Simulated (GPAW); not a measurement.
# honeycomb PAs monolayer: work function by functional and basis, part 2 of 2

Aim: the work function of both faces of honeycomb PAs monolayer, and its spread over functionals and bases. Where a layer proves gapped, the work function hangs on where the smearing puts the Fermi level, and the band edges take its place.

GPAW 26.7.0; GPAW, PAW setups; layer in a repeated cell with vacuum, relaxation of atoms and in-plane cell (the session's first sound run).

So far, upper work function (eV): step 3 (plane waves, PBE) 5.15; step 4 (self-consistent run: xc = "revPBE") 5.05; step 5 (self-consistent run: xc = "vdW-DF2", GPAW, PAW setups, GPAW) 5.51; step 6 (OptPBE vdW: xc = "optPBE-vdW", GPAW, PAW setups, GPAW) 5.33.

### 7. Self-consistent run: xc = "LDA"

Level of this step: GPAW, PAW setups; slab in vacuum (GPAW).

The same geometry under LDA, to see how far the functional moves the levels against the vacuum.

run.py reads:

```python
import json
import numpy as np
from ase import Atoms
from gpaw import GPAW, PW

slab = Atoms(
    ['As', 'P'],
    positions=[
        [1.72905, 0.99826, 8.00000],
        [-0.00000, 1.99653, 9.32325]],
    cell=[[3.4581, 0.0, 0.0], [-1.72905, 2.9948, 0.0], [0.0, 0.0, 17.3232]],
    pbc=[True, True, False])

slab.calc = GPAW(mode=PW(400), xc='LDA', kpts={'size': (9, 9, 1), 'gamma': True},
                 occupations={'name': 'fermi-dirac', 'width': 0.05}, nbands='160%',
                 convergence={'density': 1e-05}, maxiter=200,
                 poissonsolver={'dipolelayer': 'xy'},
                 symmetry={'tolerance': 1e-3}, txt='slab.txt')
result = {}
energy = slab.get_potential_energy()
fermi = slab.calc.get_fermi_level()
v = slab.calc.get_electrostatic_potential().mean((0, 1)) - fermi
n = slab.calc.get_pseudo_density().mean((0, 1))
L = slab.cell[2, 2]
z = np.arange(len(v)) * L / len(v)
low, high = slab.positions[:, 2].min(), slab.positions[:, 2].max()
below, above = np.interp([low - 5.8, high + 5.8], z, v)
slopes = [np.interp(x, z, np.gradient(v, z)) for x in (low - 5.8, high + 5.8)]
eps = np.array([[slab.calc.get_eigenvalues(k, s) for k in range(len(slab.calc.get_ibz_k_points()))]
                for s in range(slab.calc.get_number_of_spins())]) - fermi
top, bottom = eps[eps < 0].max(), eps[eps > 0].min()
dipole = slab.get_dipole_moment()[2]
print(f'energy {energy:.4f} eV, Fermi level {fermi:.4f} eV, dipole {dipole:.5f} e A')
print(f'potential 5.8 A off the faces, from the Fermi level: lower {below:.4f} eV, upper {above:.4f} eV')
print(f'slope of the potential there: lower {slopes[0]:.5f}, upper {slopes[1]:.5f} eV/A')
print(f'nearest levels on the mesh: {top:.4f} and {bottom:.4f} eV')
print('magnetic moment', round(slab.get_magnetic_moment(), 3))
result.update(energy=energy, fermi=fermi, dipole=dipole, below=below, above=above, slopes=slopes, edges=[top, bottom],
              z=z.tolist(), v=v.tolist(), n=n.tolist(), positions=slab.positions.tolist(),
              forces=slab.get_forces(apply_constraint=False).tolist(), moments=slab.get_magnetic_moments().tolist())
json.dump(result, open('result.json', 'w'))
```

The run is started by

```bash
> OMP_NUM_THREADS=1 OPENBLAS_NUM_THREADS=1 python run.py
```

Log:

```text
energy -10.9941 eV, Fermi level -2.5824 eV, dipole -0.02530 e A
potential 5.8 A off the faces, from the Fermi level: lower 4.9405 eV, upper 5.3826 eV
slope of the potential there: lower -0.00000, upper -0.00001 eV/A
nearest levels on the mesh: -0.8494 and 0.8880 eV
magnetic moment 0.0
```

Elapsed: 5.3 s, on 1 thread of Intel Xeon at 2.60GHz (Ice Lake), shared host; peak memory 0.15 GiB.

This step gave:

| Property | Result |
| --- | --- |
| dipole along the normal | -0.02530 e·Å |
| levels nearest the Fermi level on the mesh | -0.8494, 0.8880 eV from the Fermi level |
| upper work function | 5.383 eV |
| lower work function | 4.941 eV |
| upper ionisation energy | 6.232 eV |

The electrostatic potential energy of an electron (without an applied field's), less the Fermi level, planar mean by z:

```tsv
z (Å)	electrostatic potential energy of an electron (without an applied field's), less the Fermi level, planar mean (eV)
0	5.16
1	4.94
2	4.94
3	4.94
4	4.94
5	4.93
6	4.75
7	2.04
8	-15.6
9	-10.4
10	-0.663
11	5.01
12	5.36
13	5.38
14	5.38
15	5.38
16	5.38
17	5.35
```

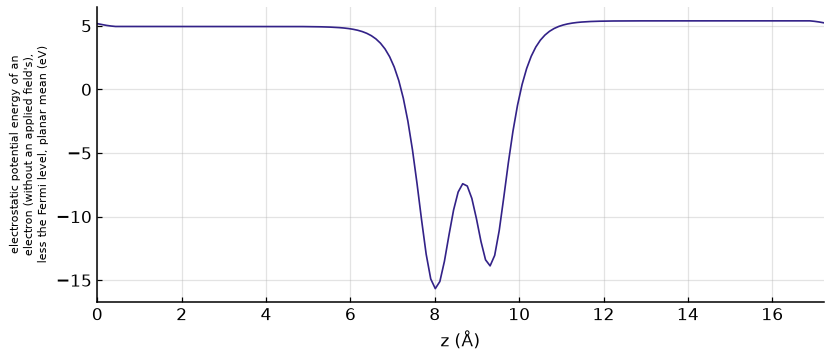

Electrostatic potential energy of an electron (without an applied field's), less the Fermi level, planar mean against z.

The highest filled level lies 0.849 eV under the Fermi level, so the ionisation energy from the upper face is 5.383 + 0.849 = 6.232 eV, against 6.048 eV in the base run.

### 8. Self-consistent run: xc = "RPBE"

The same geometry under RPBE, to see how far the functional moves the levels against the vacuum.

Edit run.py of step 7 so:

```diff
@@ -13,3 +13,3 @@
 
-slab.calc = GPAW(mode=PW(400), xc='LDA', kpts={'size': (9, 9, 1), 'gamma': True},
+slab.calc = GPAW(mode=PW(400), xc='RPBE', kpts={'size': (9, 9, 1), 'gamma': True},
                  occupations={'name': 'fermi-dirac', 'width': 0.05}, nbands='160%',
```

Log:

```text
energy -9.3291 eV, Fermi level -2.2099 eV, dipole -0.02954 e A
potential 5.8 A off the faces, from the Fermi level: lower 4.5351 eV, upper 5.0511 eV
slope of the potential there: lower -0.00001, upper -0.00000 eV/A
nearest levels on the mesh: -0.9295 and 0.9664 eV
magnetic moment 0.0
```

Run time: 6.2 s. Hardware: 1 thread; peak memory 0.16 GiB.

Numbers from this step:

- dipole along the normal: -0.02954 e·Å
- levels nearest the Fermi level on the mesh: -0.9295, 0.9664 eV from the Fermi level
- upper work function: 5.051 eV
- lower work function: 4.535 eV
- upper ionisation energy: 5.981 eV

Table of electrostatic potential energy of an electron (without an applied field's), less the Fermi level, planar mean by z:

```tsv
z (Å)	electrostatic potential energy of an electron (without an applied field's), less the Fermi level, planar mean (eV)
0	4.79
1	4.54
2	4.54
3	4.53
4	4.53
5	4.52
6	4.34
7	1.62
8	-16.0
9	-10.7
10	-0.954
11	4.68
12	5.03
13	5.05
14	5.05
15	5.05
16	5.05
17	5.01
```

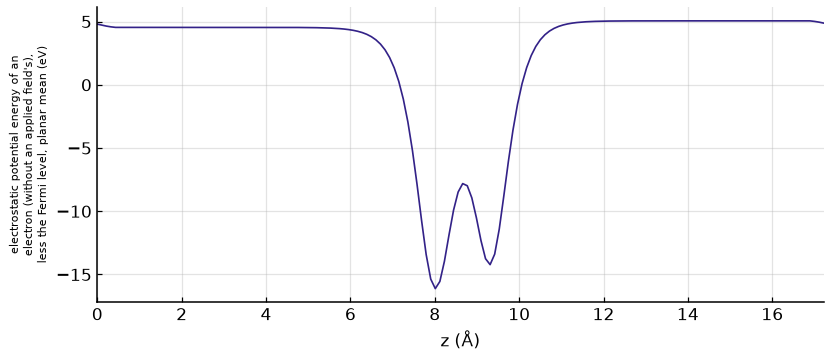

Electrostatic potential energy of an electron (without an applied field's), less the Fermi level, planar mean, plotted against z.

The highest filled level lies 0.930 eV under the Fermi level, so the ionisation energy from the upper face is 5.051 + 0.930 = 5.981 eV, against 6.048 eV in the base run.

### 9. Real-space grid: mode = "fd"

A real-space grid is a second complete basis, so it checks the plane-wave result.

Edit run.py of step 8 so:

```diff
@@ -3,3 +3,3 @@
 from ase import Atoms
-from gpaw import GPAW, PW
+from gpaw import GPAW
 
@@ -13,3 +13,3 @@
 
-slab.calc = GPAW(mode=PW(400), xc='RPBE', kpts={'size': (9, 9, 1), 'gamma': True},
+slab.calc = GPAW(mode='fd', h=0.18, xc='PBE', kpts={'size': (9, 9, 1), 'gamma': True},
                  occupations={'name': 'fermi-dirac', 'width': 0.05}, nbands='160%',
```

Log:

```text
energy -9.8827 eV, Fermi level -4.9004 eV, dipole -0.02829 e A
potential 5.8 A off the faces, from the Fermi level: lower 4.6533 eV, upper 5.1476 eV
slope of the potential there: lower -0.00002, upper 0.00001 eV/A
nearest levels on the mesh: -0.9008 and 0.9355 eV
magnetic moment 0.0
```

The job ended after 18 s (1 thread; peak memory 0.22 GiB).

This step gave:

* dipole along the normal: -0.02829 e·Å
* levels nearest the Fermi level on the mesh: -0.9008, 0.9355 eV from the Fermi level
* upper work function: 5.148 eV
* lower work function: 4.653 eV
* upper ionisation energy: 6.048 eV

The electrostatic potential energy of an electron (without an applied field's), less the Fermi level, planar mean by z:

```tsv
z (Å)	electrostatic potential energy of an electron (without an applied field's), less the Fermi level, planar mean (eV)
0	4.90
1	4.65
2	4.65
3	4.65
4	4.65
5	4.64
6	4.46
7	1.75
8	-15.9
9	-10.7
10	-0.838
11	4.78
12	5.13
13	5.15
14	5.15
15	5.15
16	5.15
17	5.15
```

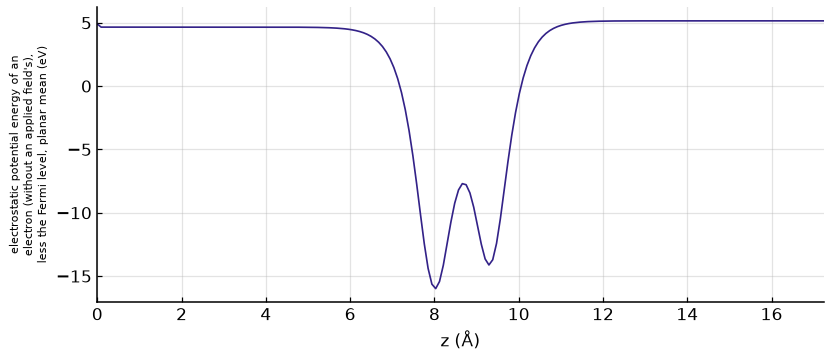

Electrostatic potential energy of an electron (without an applied field's), less the Fermi level, planar mean against z.

The highest filled level lies 0.901 eV under the Fermi level, so the ionisation energy from the upper face is 5.148 + 0.901 = 6.048 eV, against 6.048 eV in the base run.

### 10. Atomic orbitals: mode = "lcao"

Atom-centred orbitals end a few angstrom from the surface, which tests how much the density's tail matters.

Edit run.py of step 9 so:

```diff
@@ -13,4 +13,4 @@
 
-slab.calc = GPAW(mode='fd', h=0.18, xc='PBE', kpts={'size': (9, 9, 1), 'gamma': True},
-                 occupations={'name': 'fermi-dirac', 'width': 0.05}, nbands='160%',
+slab.calc = GPAW(mode='lcao', basis='dzp', h=0.18, xc='PBE', kpts={'size': (9, 9, 1), 'gamma': True},
+                 occupations={'name': 'fermi-dirac', 'width': 0.05}, nbands='120%',
                  convergence={'density': 1e-05}, maxiter=200,
```

Log:

```text
energy -9.5639 eV, Fermi level -4.6943 eV, dipole -0.03295 e A
potential 5.8 A off the faces, from the Fermi level: lower 4.4064 eV, upper 4.9822 eV
slope of the potential there: lower 0.00000, upper 0.00000 eV/A
nearest levels on the mesh: -1.0087 and 0.9972 eV
magnetic moment 0.0
```

The job ended after 14 s (1 thread; peak memory 0.2 GiB).

This step gave:

| Item | Value |
| --- | --- |
| dipole along the normal | -0.03295 e·Å |
| levels nearest the Fermi level on the mesh | -1.009, 0.9972 eV from the Fermi level |
| upper work function | 4.982 eV |
| lower work function | 4.406 eV |
| upper ionisation energy | 5.991 eV |

The highest filled level lies 1.01 eV under the Fermi level, so the ionisation energy from the upper face is 4.982 + 1.01 = 5.991 eV, against 6.048 eV in the base run.

### 11. The ladder

Times are for 1 thread of Intel Xeon at 2.60GHz (Ice Lake), shared host. Results by setting:

```tsv
no.	run	upper ionisation energy (eV)	time	memory (GiB)
1	pw	6.048	6.2 s	0.16
2	revPBE	5.973	6.1 s	0.16
3	vdW DF2	6.389	13 s	0.27
4	optPBE vdW	6.257	13 s	0.27
5	LDA	6.232	5.3 s	0.15
6	RPBE	5.981	6.2 s	0.16
7	fd	6.048	18 s	0.22
8	lcao	5.991	14 s	0.2
```

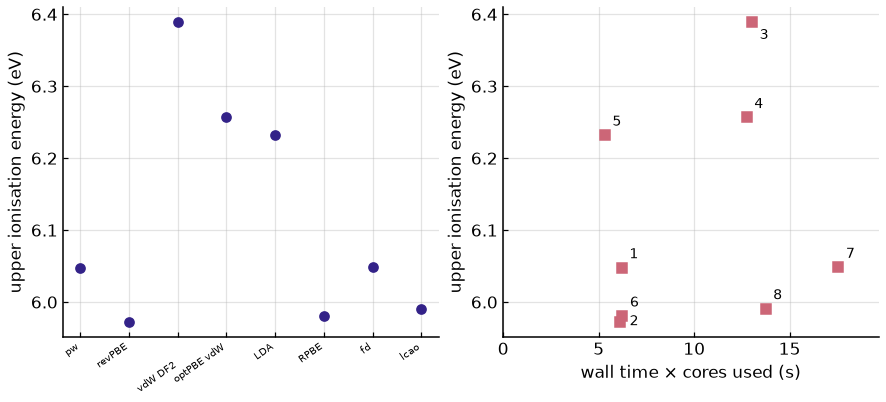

The series as plots; the last panel sets the first result against cost, with the runs numbered as in the table.

### 12. Side by side

Results and costs are gathered.

This step: comparison of work functions, dipole and cost (GPAW 26.7.0).

Ladder, by row:

```tsv
step	code	work function, upper (eV)	work function, lower (eV)	dipole (e Å)	wall time (s)	peak memory (GiB)	threads
pw	GPAW	5.147	4.652	-0.02833	6.21	0.16	1
revPBE	GPAW	5.048	4.538	-0.02923	6.14	0.16	1
vdW-DF2	GPAW	5.512	5.008	-0.02882	13.03	0.27	1
optPBE-vdW	GPAW	5.33	4.84	-0.02808	12.75	0.27	1
LDA	GPAW	5.383	4.941	-0.0253	5.32	0.15	1
RPBE	GPAW	5.051	4.535	-0.02954	6.24	0.16	1
fd	GPAW	5.148	4.653	-0.02829	17.55	0.22	1
lcao	GPAW	4.982	4.406	-0.03295	13.74	0.2	1
```

### 13. A changed run

One more run, with changed settings.

This step: GPAW, PAW setups; slab in vacuum (GPAW 26.7.0).

Edit run.py of step 10 so:

```diff
@@ -3,3 +3,3 @@
 from ase import Atoms
-from gpaw import GPAW
+from gpaw import GPAW, PW
 
@@ -13,5 +13,5 @@
 
-slab.calc = GPAW(mode='lcao', basis='dzp', h=0.18, xc='PBE', kpts={'size': (9, 9, 1), 'gamma': True},
-                 occupations={'name': 'fermi-dirac', 'width': 0.05}, nbands='120%',
-                 convergence={'density': 1e-05}, maxiter=200,
+slab.calc = GPAW(mode=PW(400), xc='PBE', kpts={'size': (1, 1, 1), 'gamma': True},
+                 occupations={'name': 'fermi-dirac', 'width': 0.05}, nbands='160%',
+                 convergence={'density': 1e-05}, maxiter=75,
                  poissonsolver={'dipolelayer': 'xy'},
```

Log:

```text
energy -0.0029 eV, Fermi level -3.0755 eV, dipole -0.02890 e A
potential 5.8 A off the faces, from the Fermi level: lower 5.8655 eV, upper 6.3704 eV
slope of the potential there: lower -0.00002, upper 0.00000 eV/A
nearest levels on the mesh: -1.4577 and 1.3762 eV
magnetic moment 0.0
```

The job ended after 3.4 s (1 thread; peak memory 0.14 GiB).

The run finished. A setting was moved off its sound value on purpose, so it serves as a test and not as the result.

The fault put into the input: one k-point (kpts = [1, 1]).

The two runs compared:

```tsv
quantity	this run	sound run	difference
dipole along the normal (e·Å)	-0.028897	-0.028325	-5.7e-4
upper work function (eV)	6.3704	5.1472	1.22
lower work function (eV)	5.8655	4.6524	1.21
upper ionisation energy (eV)	7.8280	6.0478	1.78
```

One result that differs is the upper ionisation energy, 7.83 eV against 6.05 eV.

### 14. Summary of results

```json
{
  "work function, upper and lower face (Fermi level placed in the gap by the smearing)": "5.147 and 4.652 eV",
  "ionisation energy from the upper face (highest filled level on the mesh)": "6.05 eV",
  "electron affinity from the upper face (lowest empty Kohn-Sham level on the mesh)": "4.21 eV",
  "dipole along the normal": "-0.0283 e Å"
}
```

In words: With plane waves and PBE the ionisation energy from the upper face is 6.05 eV and the Kohn-Sham electron affinity 4.21 eV. The two faces differ by 0.49 eV, the step that the slab's dipole makes (e p/(ε0 A) gives 0.49 eV), so the dipole layer is needed. The levels nearest the Fermi level on the mesh lie 1.84 eV apart, so the slab is gapped there: the smearing puts the Fermi level inside the gap, and from either face the ionisation energy is the work function plus 0.90 eV. Both are Kohn-Sham levels on the mesh, and semilocal gaps are too small, so the affinity tends to come out too large and the ionisation energy too small. Work functions of a gapped slab move with the place of the Fermi level in the gap; over the runs without a planted fault the highest filled level on the mesh lies 5.97 (revPBE) to 6.39 eV (vdW-DF2) under the upper vacuum level. The relaxation of atoms and cell ran in a fully periodic cell without the dipole layer, so the atoms of this polar layer felt a small spurious field. The layer's cell and atoms come from the relaxation; spin-orbit coupling and temperature are left out.

[Logs are printed without paths, hosts, clocks, repeated set-up lines and the standing remarks that a program may print on its own settings, such as how far it seeks lower states.]

[Hosts, paths, dates, database ids (printed as entryN), source tags and the programs' standing remarks are cut or masked in the printed files.]
